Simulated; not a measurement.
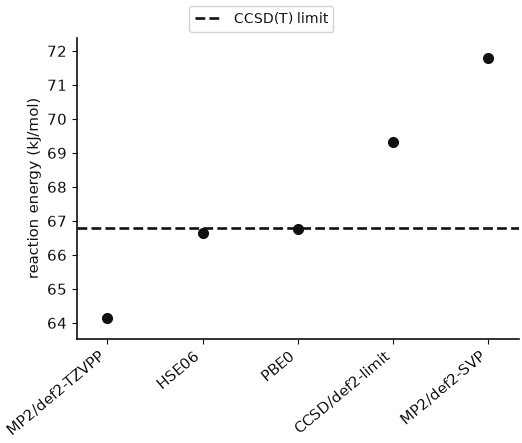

Electronic reaction energy of HfCl₄ ([Cl][Hf]([Cl])([Cl])[Cl]) + H₂S (S) → HfHSCl₃ ([SH][Hf]([Cl])([Cl])[Cl]) + HCl (Cl) (SMILES in brackets) at several levels (functionals in def2-TZVPP unless a basis is named), isolated molecules at PBE0-D4 triple-zeta geometries, minima by their frequencies, no zero-point or thermal terms. The line is frozen-core CCSD(T) at the basis limit (MP2 extrapolated from triple and quadruple zeta, plus CCSD(T) less MP2 in a smaller set). The distance of MP2/def2-TZVPP and MP2/def2-SVP to the limit includes basis error. Core potentials past Kr.

> What range do the values span, the line included?

From 64.1 kJ/mol (MP2/def2-TZVPP) to 71.8 kJ/mol (MP2/def2-SVP).

> Give the values.

| level | kJ/mol | less CCSD(T) limit |
| --- | --- | --- |
| MP2/def2-TZVPP | 64.1 | −2.7 |
| HSE06 | 66.7 | −0.1 |
| PBE0 | 66.8 | 0.0 |
| CCSD/def2-limit | 69.3 | 2.5 |
| MP2/def2-SVP | 71.8 | 5.0 |
| CCSD(T) limit | 66.8 | 0.0 |

Note: outer-core shells are correlated without core-valence functions, which makes the correlated values less sure; spin-orbit coupling is left out, and with Hf it can shift these values.
